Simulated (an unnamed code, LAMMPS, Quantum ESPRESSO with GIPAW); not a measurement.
# Separating shift and quadrupolar coupling in 27Al MQMAS of a model lanthanum aluminosilicate glass

The model is a lanthanum aluminosilicate glass of 26 atoms, Si3La2Al4CaO16, relaxed by DFT; shifts by GIPAW (PBE, against aqueous Al3+), field gradients by PAW. The triple-quantum MAS spectrum is simulated at 20 T (222.1 MHz, spin 5/2), sheared, with both axes in ppm so that δ_F1 = δ_iso − (10/17) δ_QIS and the centre of gravity δ_F2 = δ_iso + δ_QIS.

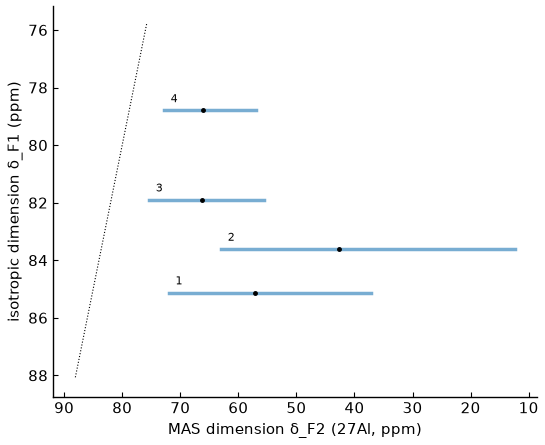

Each bar is the ridge of one atom, or of like atoms, drawn over its width; the dot is its centre of gravity, and the dotted line is δ_F1 = δ_F2.

| ridge | atoms | δ_F1 (ppm) | δ_F2 (ppm) |
| --- | --- | --- | --- |
| 1 | 1 | 85.13 | 57.21 |
| 2 | 1 | 83.61 | 42.70 |
| 3 | 1 | 81.90 | 66.20 |
| 4 | 1 | 78.79 | 66.04 |

**Question.** Find δ_iso and P_Q for each ridge.

δ_iso = (17 δ_F1 + 10 δ_F2) / 27 and δ_QIS = (17/27)(δ_F2 − δ_F1) = −6000 (P_Q/ν0)² ppm, with P_Q = |C_Q| (1 + η²/3)^½.

```csv
ridge,δ_iso (ppm),P_Q (MHz),surroundings in the model,mean bond (Å),bridge angle (°)
1,74.8,12.02,Al[4],1.774,131
2,68.5,14.55,Al[4],1.795,124
3,76.1,9.01,Al[4],1.766,127
4,74.1,8.13,Al[4],1.776,126
```

The last columns come from the model and can't be read from the spectrum alone. Sites with P_Q over about 8 MHz are hard to excite and would be weak in a measured spectrum. A cell this small, quenched at 100 K/ps, samples local units but gives no reliable shares of them. Strain and the lack of motion tend to raise the couplings of tetrahedral and modifier sites above measured ones. The swapped cations sit on sites inherited from the quenched model, so the network has not adjusted to them beyond a local relaxation. Non-bridging oxygen on aluminium is rare in real glasses unless modifiers are in large excess, and a fast quench makes more of it. In tests on four oxide crystals this set-up gave field gradients 4 to 9 % above those of a second PAW code at oxygen, and 6 % below at Al in corundum. Spin-orbit coupling is missing, which matters for the heavy atoms and their light neighbours. The k mesh (2×2×2, shifted) is coarse and was not converged for this cell. The reference line of 27Al has a scatter of 4.0 ppm.

Wall times in the study that this comes from, which may hold more runs than are used here (PBE, CaLa2Al4Si3O16, 26 atoms, k-mesh 2×2×2), on shared hosts:

| program | run | cutoff | hardware | wall time |
| --- | --- | --- | --- | --- |
| unnamed code | SCF and fields at the nuclei | 420 eV | 4 threads of Arm Neoverse V2 | 9.4 s |

Each time is that of one step. Some steps read the files of earlier runs, which need not all be listed here.

[Logs are printed without paths, hosts, clocks, repeated set-up lines and the standing remarks that a program may print on its own settings, such as how far it seeks lower states.]

[Hosts, paths, dates, database ids (printed as entryN), source tags and the programs' standing remarks are cut or masked in the printed files.]

[Where a shifted k mesh is named, it is that of the shielding runs; field gradients and relaxations by the unnamed code can have run on the unshifted mesh.]

[This study's Quantum ESPRESSO runs used a patched development version (8.0dev).]
